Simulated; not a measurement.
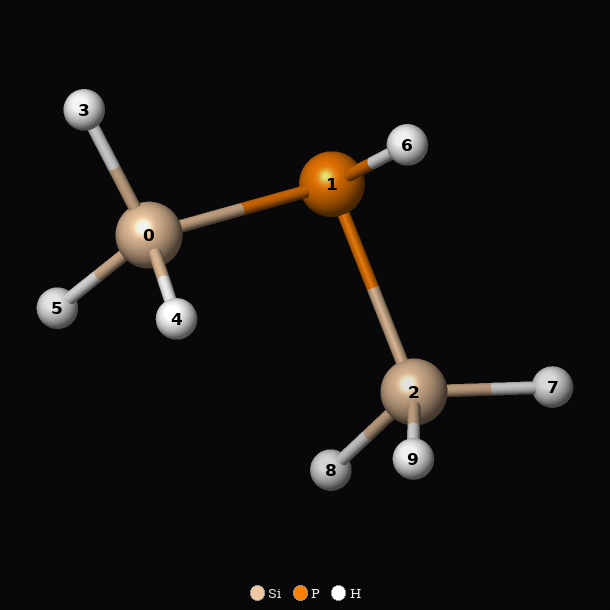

Starting geometry of the run. Atoms are numbered from 0, in the order of the input.

The calculation was set up as follows.

```yaml
crystal:
  periodic: [false, false, false]
  atoms:
    - {symbol: Si, position_ang: [-1.293646, 0.738956, -0.772210]}
    - {symbol: P, position_ang: [-0.480899, -1.286939, -0.226869]}
    - {symbol: Si, position_ang: [1.218581, -0.517749, 1.031032]}
    - {symbol: H, position_ang: [-2.304616, 0.573952, -1.848769]}
    - {symbol: H, position_ang: [-0.250310, 1.695041, -1.230141]}
    - {symbol: H, position_ang: [-1.955980, 1.292649, 0.437515]}
    - {symbol: H, position_ang: [0.301302, -1.417242, -1.407677]}
    - {symbol: H, position_ang: [2.134177, -1.647004, 1.338797]}
    - {symbol: H, position_ang: [0.636593, -0.003125, 2.297989]}
    - {symbol: H, position_ang: [1.994807, 0.571461, 0.380323]}
basis:
  gaussian: {orbitals: def2-SVP}
magnetization: {spin_polarized: true, initial_magnetization: 0}
hamiltonian: {xc: {name: BLYP}}
md: {timestep: 1 fs, n_steps: 20, ensemble: nve, temperature: 700, initial_velocities: maxwell_boltzmann, seed: 395}
```

Command:

```sh
dft run in.yaml --threads 2 --pin off --events-out ev --progress --plain --max-ram 32768MiB --backend cpu
```

Output (its end):

```
mean field -25148.81123262 eV, -924.2017663224 hartree, gradient 2.4e-5 eV, S^2 0.000000; 0 other end points of the search recorded, 0 dependent functions left out
the calculation of the forces begins
reference -25148.81159946 eV, -924.2017798035 hartree; 25, 25 occupied and 64, 64 virtual orbitals, 1005 factors
md step    19: t =    19.00 fs  T =   429.4 K  F+E_penalty+E_count = -25148.81123262 eV  E_kin = 0.444042 eV  conserved = -25148.36719073 eV  (29 SCF iters)
these checks for a lower state are left out or cut short: starts, cluster_reference, orbital_swaps, neighbouring_geometries, increment
1005 factors; their error is unknown
mean field -25148.81467094 eV, -924.2018926782 hartree, gradient 2.6e-5 eV, S^2 0.000000; 0 other end points of the search recorded, 0 dependent functions left out
the calculation of the forces begins
reference -25148.81503955 eV, -924.2019062245 hartree; 25, 25 occupied and 64, 64 virtual orbitals, 1005 factors
1005 factors; their error is unknown
mean field -25148.81467094 eV, -924.2018926782 hartree, gradient 2.6e-5 eV, S^2 0.000000; 1 other end points of the search recorded, 0 dependent functions left out
the calculation of the forces begins
reference -25148.81503955 eV, -924.2019062245 hartree; 25, 25 occupied and 64, 64 virtual orbitals, 1005 factors
md step    20: t =    20.00 fs  T =   431.6 K  F+E_penalty+E_count = -25148.81467094 eV  E_kin = 0.446299 eV  conserved = -25148.36837224 eV  (27 SCF iters)
Total energy: -25148.81503955 eV, -924.2019062245 hartree
Atom 0 at    -1.336536     0.759667    -0.793302 Å, force    -1.885810    -0.602364    -1.528740 eV/Å
Atom 1 at    -0.505348    -1.296970    -0.240002 Å, force     0.617841     0.238556    -0.289914 eV/Å
Atom 2 at     1.295027    -0.534869     1.081637 Å, force    -0.764601     0.254866    -0.904936 eV/Å
Atom 3 at    -2.376210     0.569903    -2.105668 Å, force     1.248279     0.137820     1.581848 eV/Å
Atom 4 at    -0.295476     1.680703    -1.259801 Å, force     0.413812     0.506602    -0.026500 eV/Å
Atom 5 at    -2.176776     1.308303     0.313045 Å, force     0.070567     0.157599     0.099913 eV/Å
Atom 6 at     0.263203    -1.180686    -1.484477 Å, force    -0.111242    -0.345397     0.364676 eV/Å
Atom 7 at     2.131107    -1.668212     1.438681 Å, force     0.466873    -0.687187     0.242917 eV/Å
Atom 8 at     0.706456     0.081679     2.275129 Å, force    -0.186237     0.201073     0.555369 eV/Å
Atom 9 at     2.119976     0.482212     0.372411 Å, force     0.130518     0.138432    -0.094633 eV/Å
Dipole moment:     0.185295     0.068856     0.066847 e Å
```

The calculation finished and met its thresholds.

The calculation behind this (10 atoms in its input) took 51 s of wall time on 2 threads (processor not recorded). The program was a development build.
